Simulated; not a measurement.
# Geometry relaxation of WH3Cl3OF2 (part 1 of 2)

System: WH3Cl3OF2.
Method: RHF/def2-SVP.

The input holds or restrains some coordinates. It belongs to a series of runs on one base structure; here: pulled along the bonds that form and break, towards end B. Figures and captions count atoms from 1; the log counts them from 0 in places.

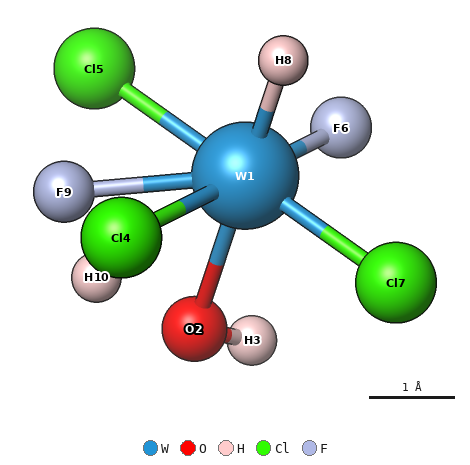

The structure as given in the input (ball-and-stick view, seen at a tilt; atoms are numbered from 1 in the order of the input). Sticks mark near contacts.

Results in brief

| quantity | value |
| --- | --- |
| outcome | converged under the restraints of the input |
| total energy | −46798.9075 eV |
| mean-field energy | −46798.9075 eV |
| largest force (length of the vector) at the end, held atoms and coordinates included | 1.326 eV/Å |
| hardware | 4 threads of Arm Neoverse V2, 24 GiB of memory available, shared host |
| wall time | 51 s (CPU time 3.2 min) |
| peak memory | 0.5 GiB |

Input
```yaml
crystal:
  periodic: [false, false, false]
  atoms:
    - { symbol: W, position_ang: [0.0, 0.0, 0.0] }
    - { symbol: O, position_ang: [0.0, 0.0, 2.29] }
    - { symbol: H, position_ang: [-0.9095, -0.2814, 2.6271] }
    - { symbol: Cl, position_ang: [2.39, 0.0, 0.0] }
    - { symbol: Cl, position_ang: [0.0, 2.39, 0.0] }
    - { symbol: F, position_ang: [-1.85, 0.0, 0.0] }
    - { symbol: Cl, position_ang: [0.0, -2.39, 0.0] }
    - { symbol: H, position_ang: [0.0, 0.0, -1.72] }
    - { symbol: F, position_ang: [1.4129, 1.4719, 0.6779] }
    - { symbol: H, position_ang: [0.9245, 0.9631, 1.8084] }
basis:
  gaussian: { orbitals: def2-SVP }
hamiltonian:
  xc: hf
relax:
  f_tol: 0.15
  max_steps: 25
  restrain:
    - { distance: [0, 8], at: 1.85, k: 30.0 }
    - { distance: [9, 1], at: 1.01, k: 30.0 }
    - { distance: [0, 1], at: 3.14, k: 30.0 }
    - { distance: [9, 8], at: 2.12, k: 30.0 }
output:
  orbitals: {}
```

Run as:
```bash
dft run input.yaml --threads 4 --pin off --max-ram 5120MiB --backend cpu --events-out ev --progress --plain --runs-dir out
```

Output
```
The last accepted step is kept in [file] (removed where the run ends without a failure and the disk answers)
Engine: dft, aarch64-unknown-linux-gnu
Functional definition: HF
  exchange = exact_x
  correlation = 0
1447 factors; integrals over basis functions are off by at most 3.7e-4 eV
mean field evaluation 1: about -46771.9832 eV, gradient 7.6e1 eV
mean field evaluation 2: about -46772.3502 eV, gradient 7.6e1 eV
mean field evaluation 4: about -46784.8217 eV, gradient 2.4e1 eV
mean field evaluation 8: about -46786.1870 eV, gradient 9.4e-1 eV
mean field evaluation 16: about -46786.2423 eV, gradient 2.3e-1 eV
mean field evaluation 32: about -46786.2922 eV, gradient 1.8e-3 eV
mean field evaluation 64: about -46786.1570 eV, gradient 9.2e-1 eV
mean field evaluation 96: about -46786.2526 eV, gradient 3.1e-1 eV
mean field evaluation 128: about -46784.9357 eV, gradient 2.3e0 eV
mean field evaluation 160: about -46785.1894 eV, gradient 1.3e0 eV
mean field evaluation 192: about -46778.4313 eV, gradient 1.0e1 eV
mean field evaluation 224: about -46777.2183 eV, gradient 1.6e1 eV
mean field evaluation 256: about -46778.0581 eV, gradient 1.1e1 eV
mean field evaluation 288: about -46785.7688 eV, gradient 4.4e-1 eV
mean field evaluation 320: about -46785.1804 eV, gradient 1.3e0 eV
mean field evaluation 352: about -46780.5563 eV, gradient 8.0e0 eV
mean field evaluation 384: about -46786.2203 eV, gradient 1.9e0 eV
mean field -46786.29220260 eV, -1719.3645255577 hartree, gradient 7.8e-6 eV, S^2 0.000000; 3 other end points of the search recorded, 0 dependent functions left out
the calculation of the forces begins
reference -46786.29220260 eV, -1719.3645255577 hartree; 47, 47 occupied and 96, 96 virtual orbitals, 1447 factors
relax step   1: F+E_penalty+E_count = -46786.29220260 eV  Δ(F+E_penalty+E_count) = +0.000e0 eV  max|allowed force component| = 8.940e0 eV/Å  E_restraint = 24.00246700 eV  max|allowed force component, restraints' pulls added| = 2.601e1 eV/Å  Δτ_max = 0.0000 Å  (568 SCF iters, accepted)
  distance W 0 - F 8 = 2.1500 Å
  distance H 9 - O 1 = 1.4192 Å
  distance W 0 - O 1 = 2.2900 Å
  distance H 9 - F 8 = 1.3325 Å
these checks for a lower state are left out or cut short: starts, cluster_reference, orbital_swaps, neighbouring_geometries, increment
1447 factors; integrals over basis functions are off by at most 3.4e-4 eV
mean field evaluation 416: about -46788.0516 eV, gradient 9.9e-3 eV
mean field -46788.05165037 eV, -1719.4291840706 hartree, gradient 1.9e-5 eV, S^2 0.000000; 0 other end points of the search recorded, 0 dependent functions left out
[... from here on the field's lines of each further geometry are left out, up to the last ...]
relax step   2: F+E_penalty+E_count = -46788.05165037 eV  Δ(F+E_penalty+E_count) = -1.759e0 eV  max|allowed force component| = 4.855e0 eV/Å  E_restraint = 11.35815882 eV  max|allowed force component, restraints' pulls added| = 1.981e1 eV/Å  Δτ_max = 0.1948 Å  (95 SCF iters, accepted)
relax step   3: F+E_penalty+E_count = -46789.43827192 eV  Δ(F+E_penalty+E_count) = -1.387e0 eV  max|allowed force component| = 4.068e0 eV/Å  E_restraint = 4.46415150 eV  max|allowed force component, restraints' pulls added| = 1.029e1 eV/Å  Δτ_max = 0.1950 Å  (89 SCF iters, accepted)
relax step   4: F+E_penalty+E_count = -46790.99846689 eV  Δ(F+E_penalty+E_count) = -1.560e0 eV  max|allowed force component| = 7.567e0 eV/Å  E_restraint = 0.71210967 eV  max|allowed force component, restraints' pulls added| = 7.567e0 eV/Å  Δτ_max = 0.1928 Å  (106 SCF iters, accepted)
relax step   5: F+E_penalty+E_count = -46794.03374498 eV  Δ(F+E_penalty+E_count) = -3.035e0 eV  max|allowed force component| = 4.212e0 eV/Å  E_restraint = 0.07670277 eV  max|allowed force component, restraints' pulls added| = 4.212e0 eV/Å  Δτ_max = 0.1951 Å  (64 SCF iters, accepted)
relax step   6: F+E_penalty+E_count = -46795.81357363 eV  Δ(F+E_penalty+E_count) = -1.780e0 eV  max|allowed force component| = 1.901e0 eV/Å  E_restraint = 0.02984166 eV  max|allowed force component, restraints' pulls added| = 2.503e0 eV/Å  Δτ_max = 0.1906 Å  (53 SCF iters, accepted)
relax step   7: F+E_penalty+E_count = -46796.85835526 eV  Δ(F+E_penalty+E_count) = -1.045e0 eV  max|allowed force component| = 2.221e0 eV/Å  E_restraint = 0.00626739 eV  max|allowed force component, restraints' pulls added| = 1.806e0 eV/Å  Δτ_max = 0.1947 Å  (50 SCF iters, accepted)
relax step   8: F+E_penalty+E_count = -46797.56311666 eV  Δ(F+E_penalty+E_count) = -7.048e-1 eV  max|allowed force component| = 2.570e0 eV/Å  E_restraint = 0.01128134 eV  max|allowed force component, restraints' pulls added| = 2.111e0 eV/Å  Δτ_max = 0.1971 Å  (48 SCF iters, accepted)
relax step   9: F+E_penalty+E_count = -46798.05522978 eV  Δ(F+E_penalty+E_count) = -4.921e-1 eV  max|allowed force component| = 2.417e0 eV/Å  E_restraint = 0.01062735 eV  max|allowed force component, restraints' pulls added| = 1.882e0 eV/Å  Δτ_max = 0.1997 Å  (48 SCF iters, accepted)
relax step  10: F+E_penalty+E_count = -46798.39713710 eV  Δ(F+E_penalty+E_count) = -3.419e-1 eV  max|allowed force component| = 1.776e0 eV/Å  E_restraint = 0.01908095 eV  max|allowed force component, restraints' pulls added| = 9.710e-1 eV/Å  Δτ_max = 0.1948 Å  (46 SCF iters, accepted)
relax step  11: F+E_penalty+E_count = -46798.57782851 eV  Δ(F+E_penalty+E_count) = -1.807e-1 eV  max|allowed force component| = 1.311e0 eV/Å  E_restraint = 0.02376919 eV  max|allowed force component, restraints' pulls added| = 6.330e-1 eV/Å  Δτ_max = 0.1950 Å  (49 SCF iters, accepted)
relax step  12: F+E_penalty+E_count = -46798.70675576 eV  Δ(F+E_penalty+E_count) = -1.289e-1 eV  max|allowed force component| = 1.314e0 eV/Å  E_restraint = 0.02519410 eV  max|allowed force component, restraints' pulls added| = 5.532e-1 eV/Å  Δτ_max = 0.1989 Å  (48 SCF iters, accepted)
relax step  13: F+E_penalty+E_count = -46798.81438030 eV  Δ(F+E_penalty+E_count) = -1.076e-1 eV  max|allowed force component| = 1.317e0 eV/Å  E_restraint = 0.05026971 eV  max|allowed force component, restraints' pulls added| = 8.879e-1 eV/Å  Δτ_max = 0.1922 Å  (49 SCF iters, accepted)
relax step  14: F+E_penalty+E_count = -46798.87356921 eV  Δ(F+E_penalty+E_count) = -5.919e-2 eV  max|allowed force component| = 1.309e0 eV/Å  E_restraint = 0.03044710 eV  max|allowed force component, restraints' pulls added| = 2.814e-1 eV/Å  Δτ_max = 0.1992 Å  (47 SCF iters, accepted)
relax step  15: F+E_penalty+E_count = -46798.89909896 eV  Δ(F+E_penalty+E_count) = -2.553e-2 eV  max|allowed force component| = 1.225e0 eV/Å  E_restraint = 0.02932535 eV  max|allowed force component, restraints' pulls added| = 5.363e-2 eV/Å  Δτ_max = 0.1720 Å  (46 SCF iters, accepted)
relax step  16: F+E_penalty+E_count = -46798.89638762 eV  Δ(F+E_penalty+E_count) = +2.711e-3 eV  max|allowed force component| = 1.239e0 eV/Å  E_restraint = 0.03200980 eV  max|allowed force component, restraints' pulls added| = 8.825e-1 eV/Å  Δτ_max = 0.1656 Å  (48 SCF iters, rejected (line search))
relax step  17: F+E_penalty+E_count = -46798.90387519 eV  Δ(F+E_penalty+E_count) = -4.776e-3 eV  max|allowed force component| = 1.234e0 eV/Å  E_restraint = 0.02960330 eV  max|allowed force component, restraints' pulls added| = 2.299e-1 eV/Å  Δτ_max = 0.0808 Å  (48 SCF iters, accepted)
the calculation of the forces begins
reference -46798.90746241 eV, -1719.8281278049 hartree; 47, 47 occupied and 96, 96 virtual orbitals, 1448 factors
relax step  18: F+E_penalty+E_count = -46798.90746241 eV  Δ(F+E_penalty+E_count) = -3.587e-3 eV  max|allowed force component| = 1.252e0 eV/Å  E_restraint = 0.02961694 eV  max|allowed force component, restraints' pulls added| = 3.904e-2 eV/Å  Δτ_max = 0.0822 Å  (50 SCF iters, accepted)
```

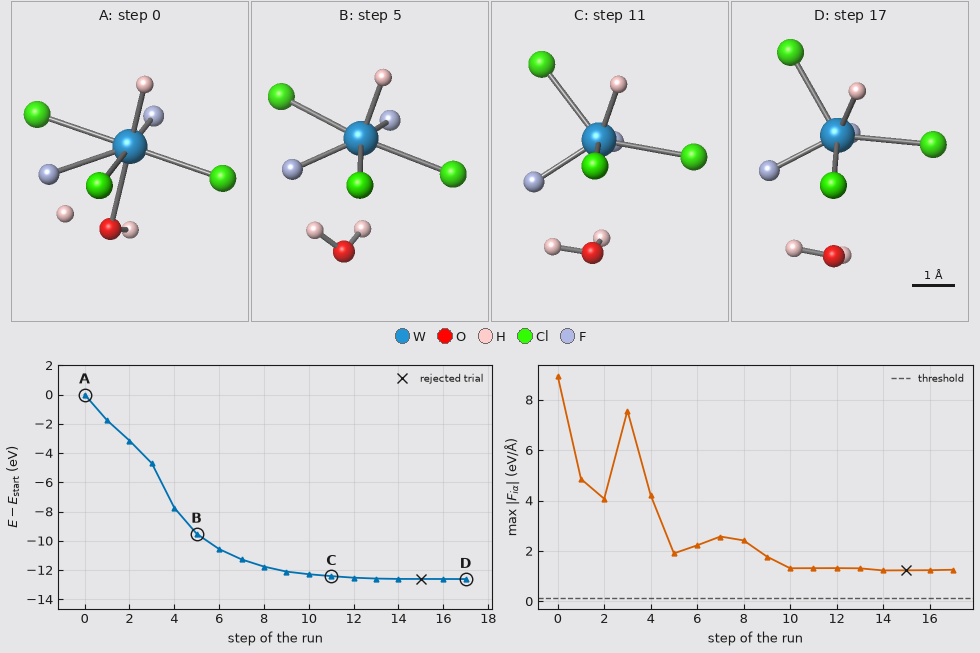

Frames of the restrained relaxation (ball-and-stick view, seen at a tilt) above the curves, on which the letters mark them (the first geometry is step 0 here and step 1 in the log).

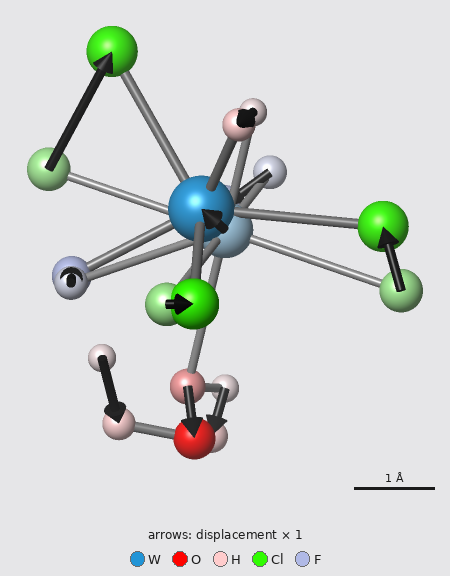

Start (faint) and end (solid) with the displacements as black arrows, at true length (ball-and-stick view, seen at a tilt). The two geometries are laid on each other by the best rigid fit. Over 17 geometry steps the energy falls by 12.615 eV. The largest force component goes from 8.9 to 1.3 eV/Å. The line search rejected the trial step at point 15 (counted from 0) and went back. The atom that moves furthest after the best rigid fit is Cl5 (1.73 Å). By element the largest moves are Cl 1.73 Å, H 1.09 Å, F 0.70 Å, O 0.67 Å, W 0.46 Å. Among the contacts that change: W1–O2 2.290 → 3.126 Å, O2–H10 1.419 → 0.970 Å, W1–F9 2.150 → 1.862 Å, W1–Cl5 2.390 → 2.296 Å. New bonds form: O2–H10 (1.42 → 0.97 Å). Bonds break: W1–O2 (2.29 → 3.13 Å). Among the angles that change: Cl5–W1–Cl7 180.0° → 125.0°, F6–W1–F9 131.1° → 90.1°, Cl5–W1–F9 46.8° → 86.8°. (Atoms are counted from 1 in the order of the input.)

```
  distance W 0 - F 8 = 1.8619 Å
  distance H 9 - O 1 = 0.9704 Å
  distance W 0 - O 1 = 3.1259 Å
  distance H 9 - F 8 = 2.1279 Å
1448 factors; integrals over basis functions are off by at most 9.5e-4 eV
mean field -46798.90746241 eV, -1719.8281278049 hartree, gradient 2.0e-5 eV, S^2 0.000000; 1 other end points of the search recorded, 0 dependent functions left out
the calculation of the forces begins
reference -46798.90746241 eV, -1719.8281278049 hartree; 47, 47 occupied and 96, 96 virtual orbitals, 1448 factors
Total energy: -46798.90746241 eV, -1719.8281278049 hartree
Atom 0 at     0.171391     0.320661    -0.274111 Å, force    -0.085852    -0.320649     0.226114 eV/Å
Atom 1 at     0.362653    -0.314033     2.780650 Å, force     0.316087     1.220784    -0.409117 eV/Å
Atom 2 at    -0.505257    -0.315347     3.159189 Å, force     0.008560    -0.004421     0.002287 eV/Å
Atom 3 at     2.365219    -0.383103    -0.179286 Å, force    -0.001494     0.003260     0.001905 eV/Å
Atom 4 at    -0.480540     2.066404    -1.616184 Å, force    -0.000343     0.005413    -0.007780 eV/Å
Atom 5 at    -1.513898     0.432409     0.509382 Å, force     0.008422     0.001024    -0.012826 eV/Å
Atom 6 at    -0.455843    -1.874682    -0.567929 Å, force    -0.006974    -0.006334    -0.000160 eV/Å
Atom 7 at     0.566691     0.001363    -1.826567 Å, force    -0.004259    -0.007014    -0.006822 eV/Å
Atom 8 at     0.809987     1.606357     0.911593 Å, force     0.130801     0.359447     0.011471 eV/Å
Atom 9 at     0.647497     0.613572     2.786663 Å, force    -0.364947    -1.251511     0.194929 eV/Å
Dipole moment:    -0.102190     0.128963     0.005201 e Å
```
